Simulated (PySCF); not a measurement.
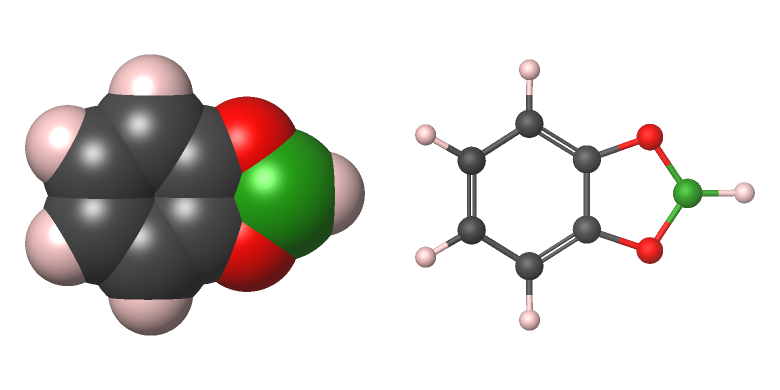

Both panels show the same species. Colours: boron green, oxygen red, carbon dark grey, hydrogen pink.

Computed geometry: GFN2-xTB optimisation. No frequency run is at hand to confirm it as a minimum.

**Give the formula.**

C6H5BO2, 14 atoms: 6 carbon, 5 hydrogen, 1 boron and 2 oxygen.

**How many bonds of each kind are drawn?**

6 C–C, 4 C–H, 2 B–O, 2 C–O, 1 B–H.

The parts below concern this one geometry. Atoms keep their numbers from picture to picture.

Geometry

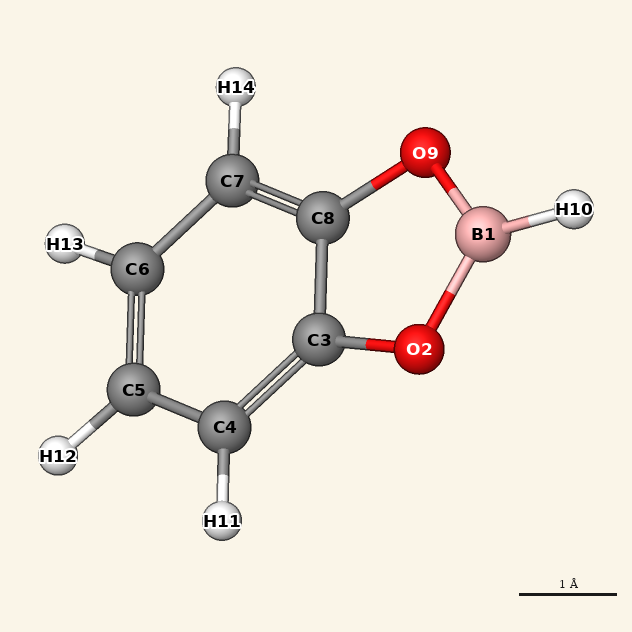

No frequency run is at hand to confirm it as a minimum.

**Describe the coordination of atom 2.**

O2 has 2 neighbours (B1 at 1.37, C3 at 1.36 Å); the arrangement is bent.

**What is the geometry at C3?**

C3 has 3 neighbours (O2 at 1.36, C4 at 1.38, C8 at 1.40 Å); the arrangement is trigonal planar.

**Describe the coordination of atom 4.**

C4 has 3 neighbours (C3 at 1.38, C5 at 1.39, H11 at 1.08 Å); the arrangement is trigonal planar.

**Describe the coordination of atom 1.**

B1 has 3 neighbours (O2 at 1.37, O9 at 1.37, H10 at 1.16 Å); the arrangement is trigonal planar.

**What is the dihedral angle O2–B1–O9–C8?**

0° in size, that is syn (eclipsed).

Dipole moment

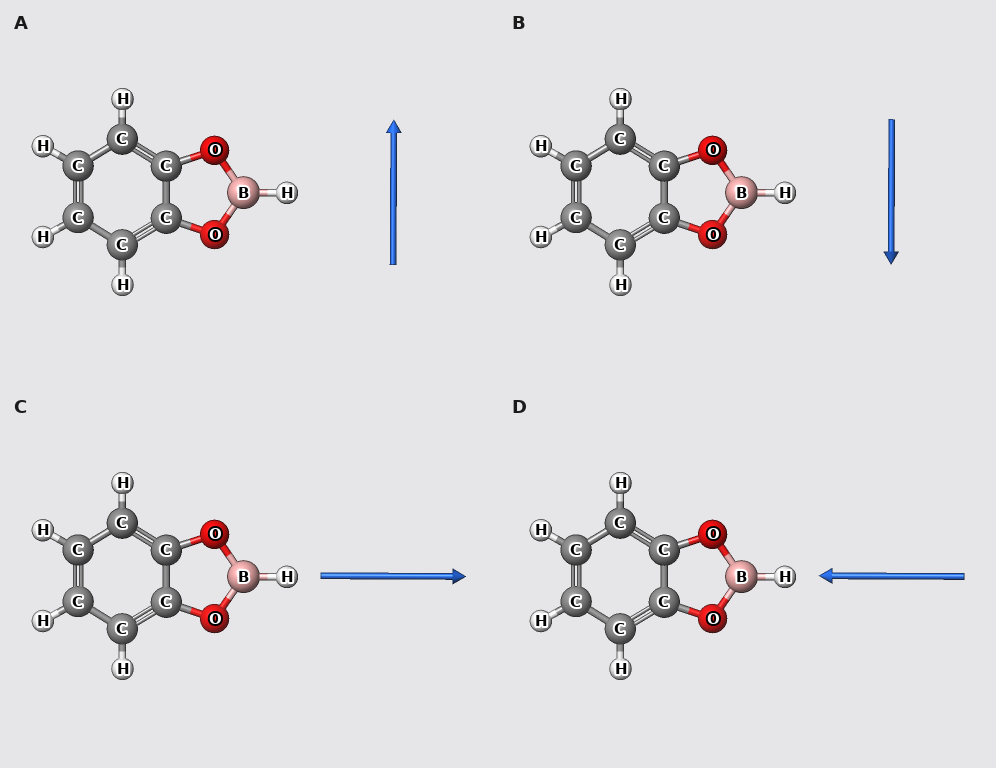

The same molecule four times, each with an arrow. No frequency run is at hand to confirm it as a minimum. Properties computed with B3LYP/pcJ-1, gas phase (PySCF 2.14.0).

**Which arrow points along the dipole moment, from the negative to the positive end?**

D. The dipole moment is 1.31 D.

Spin–spin coupling

No frequency run is at hand to confirm it as a minimum. Level of theory: B3LYP/pcJ-1 indirect spin-spin coupling, non-relativistic, gas phase (PySCF 2.14.0). Isotopes: 11B, 13C, 1H, 17O.

Give the spin–spin coupling constants of these pairs, with the number of bonds between them: B1/H10, B1/O2, B1/O9, B1/C7, B1/C4.

```
   pair  bonds apart  J (Hz)
B1, H10            1   197.9
 B1, O2            1     2.1
 B1, O9            1     2.1
 B1, C7            3     3.8
 B1, C4            3     3.8
```

Quadrupole coupling

No frequency run is at hand to confirm it as a minimum. Electric field gradients from the ground-state density, B3LYP/pcJ-1 (PySCF 2.14.0), non-relativistic apart from any core potentials.

Give the largest field-gradient component, the quadrupole coupling constant and the asymmetry for 11B at B1 (Q = 40.59 mb), 17O at O2 (Q = −25.6 mb).

| atom | V_zz (a.u.) | e²qQ/h (MHz) | η |
| --- | --- | --- | --- |
| B1 | 0.301 | 2.87 | 0.77 |
| O2 | 1.327 | −7.98 | 0.23 |

The geometry is semi-empirical. Around B such bond lengths and angles can be off by a tenth of an ångström or more and by several degrees, and values that hang on the shape move with them.

Timing: the B3LYP/pcJ-1 indirect spin-spin coupling run behind this (14 atoms in its input) needed 46 s of wall time on one thread (processor not recorded).
